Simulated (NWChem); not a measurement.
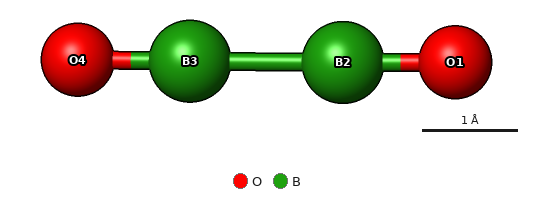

Figure 1. The input geometry (ball-and-stick view, seen on its broad side; atoms are numbered from 1 in the order of the input).

## Run report: B2O2, excited-state calculation (part 1 of 2)

The run: excited-state calculation of B2O2 (diboron dioxide), SMILES O=BB=O. Method and program: CR-EOM-CCSD(T)/MINI, RHF (NWChem 7.3.0).

The geometry comes from this level: GFN2-xTB.

The input:
```
start b2o2
title "B2O2 excited"
memory total 2200 mb

geometry noautosym nocenter noautoz
  O    -0.733460    0.451810    1.802120
  B    -0.300580    0.189000    0.727450
  B     0.295060   -0.182970   -0.731290
  O     0.738970   -0.457840   -1.798280
end

basis spherical bse
  O library MINI
  B library MINI
end

scf
  maxiter 60
end

tce
  scf
  creomsd(t)
  maxiter 100
  nroots 1
end

task tce
```

Run as:
```bash
nwchem b2o2.nw > b2o2.out
```

What the program printed:
```
Northwest Computational Chemistry Package (NWChem) 7.3.0
             --------------------------------------------------------

           Job information
           ---------------

    nwchem branch   = 7.3.0
    use scalapack   = T
    input           = b2o2.nw
    prefix          = b2o2.
    data base       = ./b2o2.db
    status          = startup
    nproc           =        1

           Memory information
           ------------------

    heap     =     72089596 doubles =      550.0 Mbytes
    stack    =     72089601 doubles =      550.0 Mbytes
    global   =    144179200 doubles =     1100.0 Mbytes (distinct from heap & stack)
    total    =    288358397 doubles =     2200.0 Mbytes
    verify   = yes
    hardfail = no

           Directory information
           ---------------------

  0 permanent = .
  0 scratch   = .

                                NWChem Input Module
                                -------------------

                                   ------------

 Scaling coordinates for geometry "geometry" by  1.889725989
 (inverse scale =  0.529177249)

                             Geometry "geometry" -> ""
                             -------------------------

 Output coordinates in angstroms (scale by  1.889725989 to convert to a.u.)

  No.       Tag          Charge          X              Y              Z
 ---- ---------------- ---------- -------------- -------------- --------------
    1 O                    8.0000    -0.73346000     0.45181000     1.80212000
    2 B                    5.0000    -0.30058000     0.18900000     0.72745000
    3 B                    5.0000     0.29506000    -0.18297000    -0.73129000
    4 O                    8.0000     0.73897000    -0.45784000    -1.79828000

      Atomic Mass
      -----------

      O                 15.994910
      B                 11.009310

 Effective nuclear repulsion energy (a.u.)      67.3679169421

            Nuclear Dipole moment (a.u.)
            ----------------------------
        X                 Y               Z
 ---------------- ---------------- ----------------
     0.0311426843    -0.0341851431     0.0217696434

            XYZ format geometry
            -------------------
     4
 geometry
 O                    -0.73346000     0.45181000     1.80212000
 B                    -0.30058000     0.18900000     0.72745000
 B                     0.29506000    -0.18297000    -0.73129000
 O                     0.73897000    -0.45784000    -1.79828000

 ==============================================================================
                                internuclear distances
 ------------------------------------------------------------------------------
       center one      |      center two      | atomic units |  angstroms
 ------------------------------------------------------------------------------
    2 B                |   1 O                |     2.24501  |     1.18801
    3 B                |   2 B                |     3.05941  |     1.61897
    4 O                |   3 B                |     2.24478  |     1.18789
 ------------------------------------------------------------------------------
                         number of included internuclear distances:          3
 ==============================================================================

 ==============================================================================
                                 internuclear angles
 ------------------------------------------------------------------------------
        center 1       |       center 2       |       center 3       |  degrees
 ------------------------------------------------------------------------------
    1 O                |   2 B                |   3 B                |   179.43
    2 B                |   3 B                |   4 O                |   179.62
 ------------------------------------------------------------------------------
                            number of included internuclear angles:          2
 ==============================================================================

                      Basis "ao basis" -> "" (spherical)
                      -----
  [basis functions not shown]

 Summary of "ao basis" -> "" (spherical)
 ------------------------------------------------------------------------------
       Tag                 Description            Shells   Functions and Types
 ---------------- ------------------------------  ------  ---------------------
 O                            MINI                   3        5   2s1p
 B                            MINI                   3        5   2s1p

                                 NWChem SCF Module
                                 -----------------

  ao basis        = "ao basis"
  functions       =    20
  atoms           =     4
  closed shells   =    13
  open shells     =     0
  charge          =   0.00
  wavefunction    = RHF
  input vectors   = atomic
  output vectors  = ./b2o2.movecs
  use symmetry    = F
  symmetry adapt  = F

 Summary of "ao basis" -> "ao basis" (spherical)
 ------------------------------------------------------------------------------
       Tag                 Description            Shells   Functions and Types
 ---------------- ------------------------------  ------  ---------------------
 O                            MINI                   3        5   2s1p
 B                            MINI                   3        5   2s1p

 Forming initial guess at       0.0s

      Superposition of Atomic Density Guess
      -------------------------------------

 Sum of atomic energies:        -197.39102675

      Non-variational initial energy
      ------------------------------

 Total energy =    -198.448317
 1-e energy   =    -402.569981
 2-e energy   =     136.753746
 HOMO         =      -0.499834
 LUMO         =      -0.012626

 Starting SCF solution at       0.0s

 ----------------------------------------------
         Quadratically convergent ROHF

 Convergence threshold     :          1.000E-04
 Maximum no. of iterations :           60
 Final Fock-matrix accuracy:          1.000E-07
 ----------------------------------------------

              iter       energy          gnorm     gmax       time
             ----- ------------------- --------- --------- --------
                 1     -197.4970564911  1.54D+00  6.19D-01      0.1
                 2     -197.7201147156  4.50D-01  2.44D-01      0.1
                 3     -197.7375355362  1.03D-01  5.72D-02      0.1
                 4     -197.7385951661  8.69D-03  3.80D-03      0.1
                 5     -197.7386065680  1.03D-05  4.49D-06      0.2

       Final RHF  results
       ------------------

         Total SCF energy =   -197.738606568043
      One-electron energy =   -402.098343657316
      Two-electron energy =    136.991820147127
 Nuclear repulsion energy =     67.367916942146

        Time for solution =      0.2s

             Final eigenvalues
             -----------------

              1
    1  -20.5325
    2  -20.5324
    3   -7.8254
    4   -7.8236
    5   -1.4365
    6   -1.4356
    7   -0.7718
    8   -0.6821
    9   -0.6513
   10   -0.6037
   11   -0.6037
   12   -0.5794
   13   -0.5794
   14    0.0315
   15    0.0315
   16    0.2444
   17    0.2884
   18    0.2885
   19    0.6336
   20    0.9434

                       ROHF Final Molecular Orbital Analysis
                       -------------------------------------

 Vector    4  Occ=2.000000D+00  E=-7.823587D+00
              MO Center= -4.0D-03,  3.8D-03,  1.2D-03, r^2= 7.0D-01
   Bfn.  Coefficient  Atom+Function         Bfn.  Coefficient  Atom+Function
  ----- ------------  ---------------      ----- ------------  ---------------
     6      0.702877  2 B  s                 11      0.699912  3 B  s

 Vector    5  Occ=2.000000D+00  E=-1.436457D+00
              MO Center=  5.5D-02, -3.5D-02, -1.3D-01, r^2= 3.6D+00
   Bfn.  Coefficient  Atom+Function         Bfn.  Coefficient  Atom+Function
  ----- ------------  ---------------      ----- ------------  ---------------
    17     -0.620157  4 O  s                  2      0.571728  1 O  s
    16      0.161443  4 O  s                 20     -0.157760  4 O  pz

 Vector    6  Occ=2.000000D+00  E=-1.435601D+00
              MO Center= -5.1D-02,  3.1D-02,  1.3D-01, r^2= 3.6D+00
   Bfn.  Coefficient  Atom+Function         Bfn.  Coefficient  Atom+Function
  ----- ------------  ---------------      ----- ------------  ---------------
     2      0.622951  1 O  s                 17      0.574739  4 O  s
     1     -0.161265  1 O  s                  5     -0.156764  1 O  pz

 Vector    7  Occ=2.000000D+00  E=-7.717553D-01
              MO Center= -1.8D-03,  2.0D-03, -1.3D-03, r^2= 1.9D+00
   Bfn.  Coefficient  Atom+Function         Bfn.  Coefficient  Atom+Function
  ----- ------------  ---------------      ----- ------------  ---------------
     7      0.375425  2 B  s                 12      0.375394  3 B  s
    10     -0.257455  2 B  pz                15      0.257351  3 B  pz
     5     -0.186837  1 O  pz                20      0.186576  4 O  pz
     2     -0.172108  1 O  s                 17     -0.172107  4 O  s

 Vector    8  Occ=2.000000D+00  E=-6.821457D-01
              MO Center=  3.9D-03, -4.0D-03,  7.4D-04, r^2= 5.1D+00
   Bfn.  Coefficient  Atom+Function         Bfn.  Coefficient  Atom+Function
  ----- ------------  ---------------      ----- ------------  ---------------
     5      0.544607  1 O  pz                20      0.541182  4 O  pz
     2      0.350427  1 O  s                 17     -0.350685  4 O  s
    18     -0.225162  4 O  px                 3     -0.219252  1 O  px

 Vector    9  Occ=2.000000D+00  E=-6.512716D-01
              MO Center=  1.6D-03, -2.0D-03,  3.0D-03, r^2= 4.3D+00
   Bfn.  Coefficient  Atom+Function         Bfn.  Coefficient  Atom+Function
  ----- ------------  ---------------      ----- ------------  ---------------
     5      0.529537  1 O  pz                20     -0.523634  4 O  pz
     2      0.297705  1 O  s                 17      0.297398  4 O  s
    10     -0.275203  2 B  pz                15      0.274870  3 B  pz
    18      0.219710  4 O  px                 3     -0.211906  1 O  px

 Vector   10  Occ=2.000000D+00  E=-6.037026D-01
              MO Center=  2.3D-03, -2.0D-03, -2.2D-03, r^2= 3.8D+00
   Bfn.  Coefficient  Atom+Function         Bfn.  Coefficient  Atom+Function
  ----- ------------  ---------------      ----- ------------  ---------------
     3      0.379933  1 O  px                18      0.380567  4 O  px
     4      0.363823  1 O  py                19      0.364681  4 O  py
     8      0.206661  2 B  px                13      0.207105  3 B  px
     9      0.197980  2 B  py                14      0.198418  3 B  py

 Vector   11  Occ=2.000000D+00  E=-6.037011D-01
              MO Center=  7.3D-04, -7.6D-05, -3.5D-03, r^2= 3.8D+00
   Bfn.  Coefficient  Atom+Function         Bfn.  Coefficient  Atom+Function
  ----- ------------  ---------------      ----- ------------  ---------------
     4      0.367372  1 O  py                19      0.365471  4 O  py
     3     -0.315680  1 O  px                18     -0.311902  4 O  px
    20     -0.226139  4 O  pz                 5     -0.214855  1 O  pz
     9      0.199125  2 B  py                14      0.199655  3 B  py
     8     -0.170525  2 B  px                13     -0.170986  3 B  px

 Vector   12  Occ=2.000000D+00  E=-5.794304D-01
              MO Center=  1.9D-04, -1.2D-03,  4.0D-03, r^2= 4.0D+00
   Bfn.  Coefficient  Atom+Function         Bfn.  Coefficient  Atom+Function
  ----- ------------  ---------------      ----- ------------  ---------------
     3      0.502072  1 O  px                18     -0.499838  4 O  px
     8      0.282260  2 B  px                13     -0.281172  3 B  px
     4      0.233598  1 O  py                19     -0.233995  4 O  py

 Vector   13  Occ=2.000000D+00  E=-5.794296D-01
              MO Center=  1.5D-04, -3.9D-04,  4.0D-03, r^2= 4.0D+00
   Bfn.  Coefficient  Atom+Function         Bfn.  Coefficient  Atom+Function
  ----- ------------  ---------------      ----- ------------  ---------------
     4      0.507514  1 O  py                19     -0.504517  4 O  py
     9      0.284554  2 B  py                14     -0.283090  3 B  py
    20      0.202843  4 O  pz                 5     -0.195088  1 O  pz
     3     -0.179556  1 O  px                18      0.175910  4 O  px
```

Run time: the NWChem run behind this (4 atoms in its input) needed 1.7 s of wall time on one thread of Intel Xeon Platinum 8581C (Emerald Rapids). The host was shared with other jobs, which can slow a run.
